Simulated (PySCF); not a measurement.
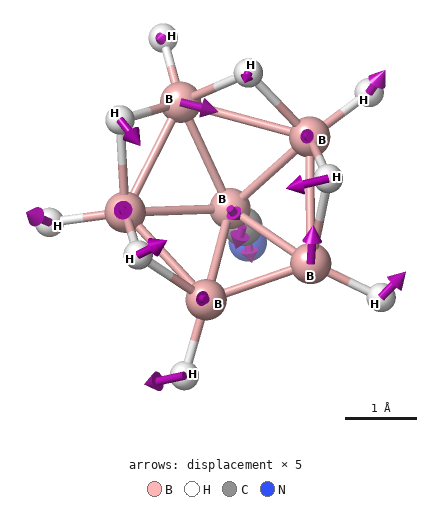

A relaxation of CH₉B₆N. The starting structure is drawn; purple arrows show the displacements, 5 times their true length. The two geometries are superimposed by the best rigid fit.

Style: ball-and-stick. Shown face on.

The start comes from GFN2-xTB. Its atoms were then displaced at random by about 0.03 Å.

Method: PBE0-D3(BJ)/def2-SVP geometry optimisation, gas phase (PySCF). 

What happened in the run?

Answer. An H atom moves most after the best rigid fit: 0.14 Å. By element the largest moves are H 0.14 Å, B 0.12 Å, C 0.08 Å, N 0.07 Å. Some distances before and after: B–H 1.481 → 1.342 Å, B–B 1.938 → 1.801 Å, B–H 1.233 → 1.337 Å, B–B 1.832 → 1.743 Å. Bond angles that change, for instance: B–B–H 135.2° → 125.7°, H–B–H 98.9° → 89.4°, B–B–H 123.9° → 133.1°. After 10 geometry steps the energy has fallen by 17.5 kcal/mol. The run took 2.1 min on 1 thread of Intel(R) Xeon(R) Platinum 8488C, with other jobs on the host.
